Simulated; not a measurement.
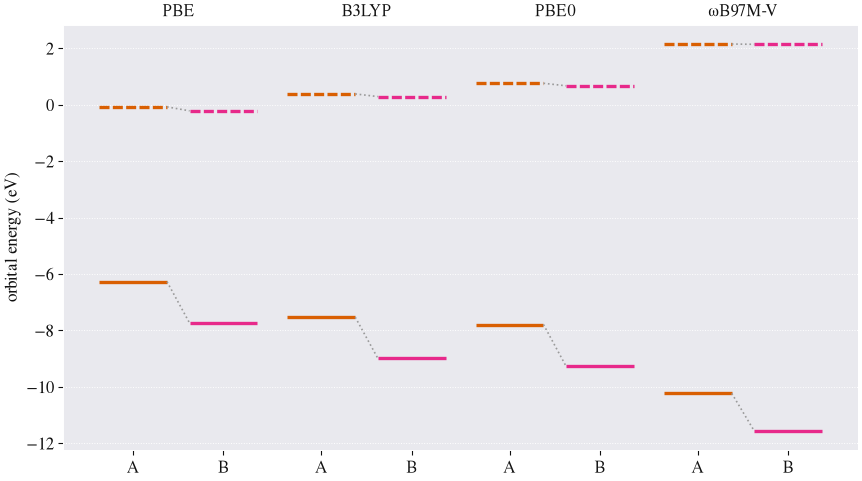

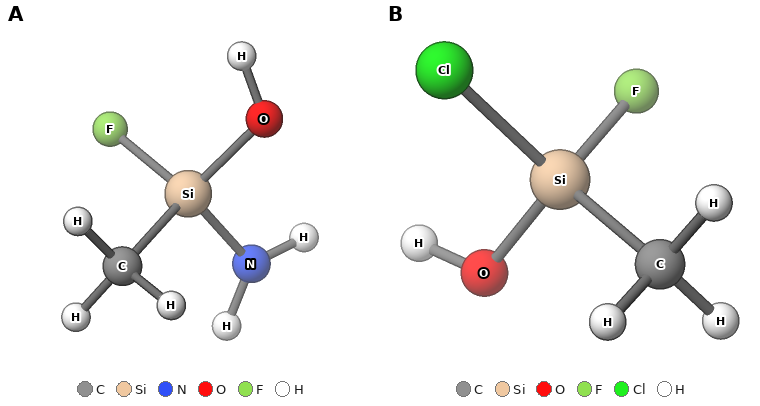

One change: A, CH₆FNOSi (SMILES C[Si@](N)(O)F), becomes B, CH₄ClFOSi (SMILES C[Si@](O)(F)Cl). NH₂ on Si is replaced by Cl. HOMO (solid) and LUMO (dashed) computed in def2-TZVPP at PBE0-D4/def2-TZVP geometries, both minima by their frequencies, gas phase. Empty levels above zero depend strongly on the basis.

> What does the change do to HOMO and LUMO?

PBE: the HOMO falls by 1.47 eV, the LUMO falls by 0.14 eV, and the separation goes from 6.20 to 7.52 eV. B3LYP: the HOMO falls by 1.46 eV, the LUMO falls by 0.09 eV, and the separation goes from 7.92 to 9.28 eV. PBE0: the HOMO falls by 1.48 eV, the LUMO falls by 0.09 eV, and the separation goes from 8.55 to 9.95 eV. ωB97M-V: the HOMO falls by 1.34 eV, the LUMO hardly moves, and the separation goes from 12.39 to 13.71 eV.

> Do the functionals agree on the effect?

They agree on the direction for both levels; the HOMO shift lies between −1.48 and −1.34 eV and the LUMO shift between −0.14 and −0.01 eV, while the separations themselves differ by up to 6.2 eV between functionals.
